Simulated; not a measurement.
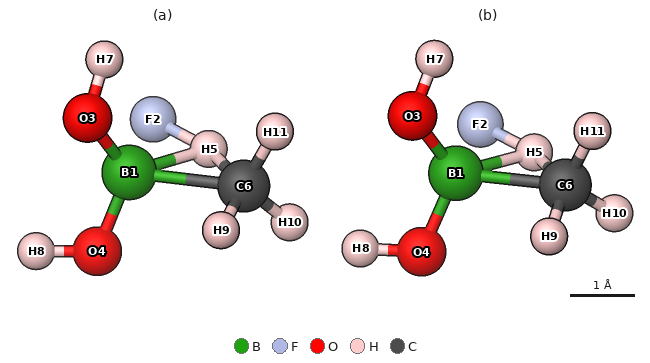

The structure of CH6BFO2 (coarse preliminary run) before (left) and after (right) a saddle-point search, at one scale.

A ball-and-stick model, seen at a tilt.

The reaction that was planned forms B1–C6, F2–H5 and breaks B1–F2, H5–C6 (atoms numbered from 1 in input order).

Method: RKS PBE0-D4/def2-SVP.

**Summarise the run.**

The largest move after the best rigid fit is that of H10, 0.15 Å. By element the largest moves are H 0.15 Å, F 0.09 Å, O 0.06 Å, C 0.06 Å, B 0.04 Å. Near-neighbour distances that change, for instance: B1–C6 1.858 → 1.770 Å, H5–C6 1.395 → 1.365 Å, F2–H5 1.205 → 1.175 Å, B1–O3 1.369 → 1.374 Å. Among the angles between lasting bonds that change: H5–C6–H10 91.3° → 83.9°, B1–C6–H9 85.0° → 89.6°, H5–C6–H11 102.2° → 106.1°. The search converged after 13 steps with a largest force component of 0.012 eV/Å and a curvature of −12.84 eV/Å² along the mode that it followed. The run took roughly 3 core-minutes on a shared host.
